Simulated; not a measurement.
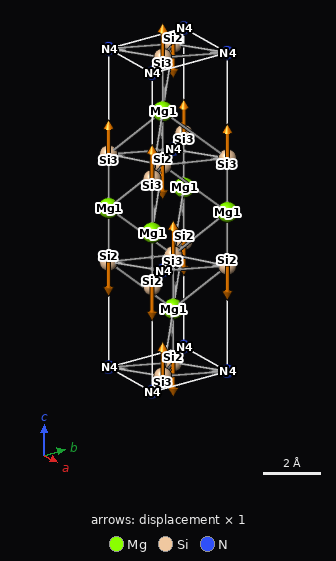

This is a relaxation of crystalline MgSi2N (a generated structure, set up in R-3m) (coarse preliminary run). The starting structure is drawn; orange arrows show the displacements (the part carried along by the change of the cell is left out), at their true length.

Style: ball-and-stick. Shown: the conventional cell (3 times the calculation's cell), slightly off an axis. Lengths and directions refer to the drawn axes.

All numbers below come from an electronic-structure code, DFT PBE, scalar-relativistic, plane waves, PAW. Settings: plane-wave cutoff 420 eV; k-point mesh 6 × 6 × 6; occupations gaussian; smearing width 0.1 eV; no spin polarisation; cell and atoms relaxed; force threshold 0.04 eV/Å; at most 70 steps.

Which element moves most?

Silicon: up to 1.28 Å, against 0.00 Å for nitrogen.

What happened in the run?

Over 30 accepted moves (35 points after the start) the energy falls by 1762 meV per atom. Largest force component: 9.2 eV/Å at the start, 0.038 eV/Å at the end. The pressure goes from 23.53 to −0.04 GPa. The line search rejected the trial steps at points 7, 27 of the run, counted from 0. At 3 points the geometry stayed and the basis and grid were re-selected for the new cell (energy shift of 71.4 meV per atom at most each time). The largest moves relative to the cell, 1.28 Å, are those of Si2 and Si3. Si3 goes along +c. N and Mg stay in place. Cell: a = b 4.271 → 2.828 Å (−33.8 %), c 11.608 → 22.327 Å (+92.3 %). Volume −15.7 %. Near-neighbour distances that change, for instance: Mg1–Si2 1.961 → 5.052 Å, Si2–Si2 4.271 → 2.828 Å, Si2–Si3 2.466 → 3.123 Å, Si2–N4 2.466 → 2.106 Å. Near contacts open: Mg1–Si2 (1.96 → 5.05 Å), Mg1–Si3 (1.96 → 5.05 Å). Among the angles between lasting bonds that change: Si2–Mg1–Si2 86.4° → 58.5°, Si2–Mg1–Si3 93.6° → 121.5°, Mg1–Si2–Mg1 86.4° → 58.5°. The space group stays R-3m (No. 166).

The PBE cell relaxation behind this (4 atoms in its input) took 2.2 min of wall time on one thread of AMD EPYC (Zen 3), with a peak memory of 0.46 GiB. Command: `dft run input.yaml --threads 1 --pin off --max-ram 2560MiB --backend cpu --events-out ev --progress --plain --runs-dir out`. The host was shared with other jobs. The program was a development build.
